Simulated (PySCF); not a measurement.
```xyz
13
charge 0, multiplicity 1
C    -1.6034   -1.7201   -0.6845
O    -1.1234   -0.3436   -0.7997
C    -0.7285    0.3186    0.3558
S     0.8626   -0.0454    1.2044
C     1.9413    0.0205   -0.2623
H    -0.8576   -2.3684   -0.2710
H    -1.7774   -1.9779   -1.7065
H    -2.5173   -1.8772   -0.1049
H    -0.8907    1.3621    0.0129
H    -1.4541    0.0138    1.1206
H     2.5283   -0.8385   -0.3588
H     1.2471    0.0644   -1.1228
H     2.4562    0.9689   -0.1072
```

Geometry: a frame of a GFN2-xTB molecular-dynamics simulation, not a minimum.

Work out the structure from the coordinates.

The molecule is C3H8OS. As SMILES it reads `COCSC`. It has no ring. Among its groups: ether, thioether. Coordination: 3 C tetrahedral; 1 O bent; 1 S bent.

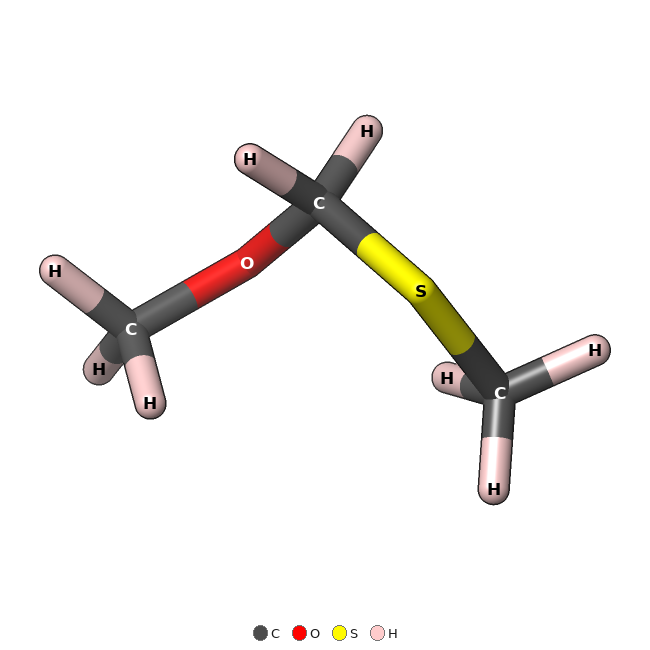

The PBE0/pcSseg-1 NMR shielding run behind this (13 atoms in its input) took 26 s on one thread (processor not recorded).
